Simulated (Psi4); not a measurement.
# CH5O+ (SMILES C[OH2+]) at PBE0/cc-pVDZ (ints tolerance 1e-06, sweep point 3)

What is the vertical singlet–triplet gap of CH5O+ at PBE0/cc-pVDZ (ints tolerance 1e-06, sweep point 3)? 

The calculation is run with Psi4 1.11.

4 further runs of the same task are left out: 4 set aside as unsound or not needed.

## 1. The molecule

The species is CH5O+ (7 atoms), meant as a singlet with charge +1. SMILES: `C[OH2+]`. Geometry: relaxed at PBE0-D4/def2-TZVP.

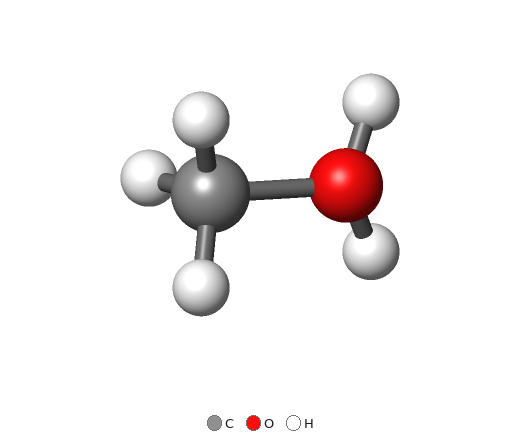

Viewed from a chosen angle; carbon grey, oxygen red, hydrogen white.

## 2. The energy at PBE0/cc-pVDZ (ints tolerance 1e-06, sweep point 3)

The input, input.in:

```
memory 1600 mb

molecule mol {
  1 1
  C     -0.58619304    -0.83828251    -0.62946777
  O      0.58449229     0.96130368     1.21547184
  H     -0.02532233    -2.70174144     0.02192082
  H     -2.60914486    -0.55293386    -0.43463701
  H      0.11319459    -0.39703146    -2.50993424
  H      0.11130487     2.72196151     0.96413827
  H      2.41166848     0.80672408     1.37250808
  units bohr
  symmetry c1
}

set globals {
  puream true
  scf_type direct
  dft_radial_points 99
  dft_spherical_points 590
  ints_tolerance 1e-06
  maxiter 60
}

energy("pbe0/cc-pVDZ")
```

Run with:

```
$ psi4 -i input.in -o input.out -n 1
```

input.out, shortened:

```text
[...]
  Running in c1 symmetry.
[...]
  Nuclear repulsion =   46.000043810467659
[...]
  Multiplicity = 1
[...]
  Nalpha       = 9
  Nbeta        = 9
[...]
    Number of basis functions: 53
[...]
   @DF-RKS iter   1:  -115.82141134443685    5.00210e-03   7.36805e-03 ADIIS/DIIS
[...]
   @RKS iter   9:  -115.89345458871006   -3.94255e-08   7.14495e-07 DIIS
[...]
    Orbital Energies [Eh]
    ---------------------
    Doubly Occupied:
       1A    -19.606917     2A    -10.539288     3A     -1.430814
       4A     -1.003523     5A     -0.916782     6A     -0.799333
       7A     -0.743533     8A     -0.667090     9A     -0.633641
[...]
  @RKS Final Energy:  -115.89345458871006
   => Energetics <=
    Nuclear Repulsion Energy =             46.0000438104676590
    One-Electron Energy =                -242.7357418122647346
    Two-Electron Energy =                  92.5725486164654683
    DFT Exchange-Correlation Energy =     -11.7303052033784709
    Empirical Dispersion Energy =           0.0000000000000000
    VV10 Nonlocal Energy =                  0.0000000000000000
    Total Energy =                       -115.8934545887100569
[...]
 Multipole Moments:
 ------------------------------------------------------------------------------------
     Multipole            Electronic (a.u.)      Nuclear  (a.u.)        Total (a.u.)
 ------------------------------------------------------------------------------------
 L = 1.  Multiply by 2.5417464519 to convert [e a0] to [Debye]
 Dipole X            :          0.6580306           -0.1717733            0.4862573
 Dipole Y            :          1.0130352           -0.4488828            0.5641524
 Dipole Z            :          1.0438177           -1.1367621           -0.0929444
 Magnitude           :                                                    0.7505683
[...]
```

It took 6.9 s on 1 thread of Intel Xeon 6975P-C (Granite Rapids), shared host; peak memory 0.85 GiB.

## 3. The triplet at the same level

The input, job.inp:

```
memory 1600 mb

molecule system {
  1 3
  C     -0.58619304    -0.83828251    -0.62946777
  O      0.58449229     0.96130368     1.21547184
  H     -0.02532233    -2.70174144     0.02192082
  H     -2.60914486    -0.55293386    -0.43463701
  H      0.11319459    -0.39703146    -2.50993424
  H      0.11130487     2.72196151     0.96413827
  H      2.41166848     0.80672408     1.37250808
  units au
  symmetry c1
}

set {
  basis cc-pVDZ
  reference uks
  puream true
  scf_type direct
  dft_radial_points 99
  dft_spherical_points 590
  ints_tolerance 1e-06
  maxiter 150
}

energy_value = energy("pbe0")
```

Run with:

```
$ psi4 job.inp job.out -n 1
```

job.out, shortened:

```text
[...]
  Running in c1 symmetry.
[...]
  Nuclear repulsion =   46.000043810467659
[...]
  Multiplicity = 3
[...]
  Nalpha       = 10
  Nbeta        = 8
[...]
    Number of basis functions: 53
[...]
   @DF-UKS iter   1:  -115.44930869255712    3.77105e-01   8.40155e-03 ADIIS/DIIS
[...]
   @UKS iter  14:  -115.56657946130564   -1.54759e-09   6.96996e-07 DIIS
[...]
   @S^2 Observed:                2.004208866E+00
[...]
    Orbital Energies [Eh]
    ---------------------
    Alpha Occupied:
       1A    -19.683215     2A    -10.577975     3A     -1.503343
       4A     -1.065745     5A     -0.964370     6A     -0.880501
       7A     -0.829226     8A     -0.730937     9A     -0.710693
      10A     -0.332845
    Alpha Virtual:
      11A     -0.182152    12A     -0.166203    13A     -0.131682
      14A     -0.096580    15A     -0.082514    16A      0.153003
      17A      0.162870    18A      0.182089    19A      0.282363
      20A      0.305539    21A      0.365064    22A      0.391564
      23A      0.395530    24A      0.510093    25A      0.550355
[...]
  @UKS Final Energy:  -115.56657946130564
   => Energetics <=
    Nuclear Repulsion Energy =             46.0000438104676590
    One-Electron Energy =                -241.6449293626557733
    Two-Electron Energy =                  91.7315218792433313
    DFT Exchange-Correlation Energy =     -11.6532157883608711
    Empirical Dispersion Energy =           0.0000000000000000
    VV10 Nonlocal Energy =                  0.0000000000000000
    Total Energy =                       -115.5665794613056363
[...]
 Multipole Moments:
 ------------------------------------------------------------------------------------
     Multipole            Electronic (a.u.)      Nuclear  (a.u.)        Total (a.u.)
 ------------------------------------------------------------------------------------
 L = 1.  Multiply by 2.5417464519 to convert [e a0] to [Debye]
 Dipole X            :          0.2166266           -0.1717733            0.0448533
 Dipole Y            :          0.4045835           -0.4488828           -0.0442992
 Dipole Z            :          0.6738902           -1.1367621           -0.4628719
 Magnitude           :                                                    0.4671452
[...]
```

Wall time 13 s (1 thread of Intel Xeon 6975P-C (Granite Rapids), shared host); peak memory 0.84 GiB.

## 4. Outcome

Level: PBE0/cc-pVDZ (ints tolerance 1e-06, sweep point 3).

| quantity | value |
| --- | --- |
| singlet: total energy | -115.89345 Eh |
| singlet: HOMO energy | -17.24 eV |
| singlet: LUMO energy | -5.99 eV |
| singlet: HOMO–LUMO gap | 11.25 eV |
| triplet: total energy | -115.56658 Eh |
| triplet: HOMO energy (highest over α and β) | -9.06 eV |
| triplet: ⟨S²⟩ | 2.004 |
| vertical energy of the triplet above the singlet | 8.895 eV |

**Reading.** At this shape the triplet lies 8.89 eV (205 kcal/mol) above the singlet.
